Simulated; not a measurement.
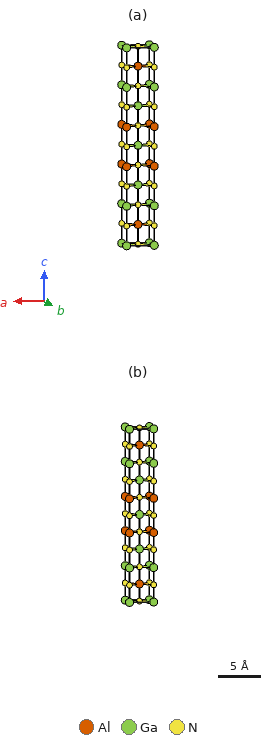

The structure of a crystal of Al2Ga3N5 (a generated structure, set up in I4/mmm) (coarse preliminary run) before (top) and after (bottom) a relaxation, at one scale.

Style: ball-and-stick. Shown: the conventional cell (2 times the calculation's cell), from a free direction. Lengths and directions refer to the drawn axes.

Level of theory: DFT PBE, scalar-relativistic, plane waves, PAW. (plane-wave cutoff 420 eV; k-point mesh 8 × 8 × 8; occupations gaussian; smearing width 0.1 eV; no spin polarisation; cell and atoms relaxed; force threshold 0.04 eV/Å; at most 70 steps)

Question: Summarise the run.

Answer: After 5 accepted moves (7 points after the start) the energy has fallen by 768 meV per atom. The largest force component goes from 0.42 to 0.017 eV/Å. Pressure: −35.94 GPa at the start and 0.00 GPa at the end. At 2 points the geometry stayed and the basis and grid were re-selected for the new cell (energy shift of 3.3 meV per atom at most each time). The largest moves relative to the cell, 0.050 Å, are those of N atoms. Largest moves by element: N 0.050 Å, Al 0.025 Å, Ga 0.018 Å. The volume changes by −33.3 %, with a = b 3.395 → 2.964 Å (−12.7 %), c 24.004 → 20.997 Å (−12.5 %). Some distances before and after: Al–N 2.400 → 2.074 Å, Ga–N 2.400 → 2.082 Å, Al–N 2.400 → 2.096 Å, Ga–N 2.400 → 2.168 Å. The space group stays I4/mmm (No. 139).

The PBE cell relaxation behind this (10 atoms in its input) took 1.8 min of wall time on 4 threads of Intel Xeon at 2.5 GHz (Skylake/Cascade Lake), with a peak memory of 0.7 GiB. The command was `dft run input.yaml --threads 4 --pin off --max-ram 8192MiB --backend cpu --events-out ev --progress --plain --runs-dir out`. The host was shared with other jobs. The program was a development build.
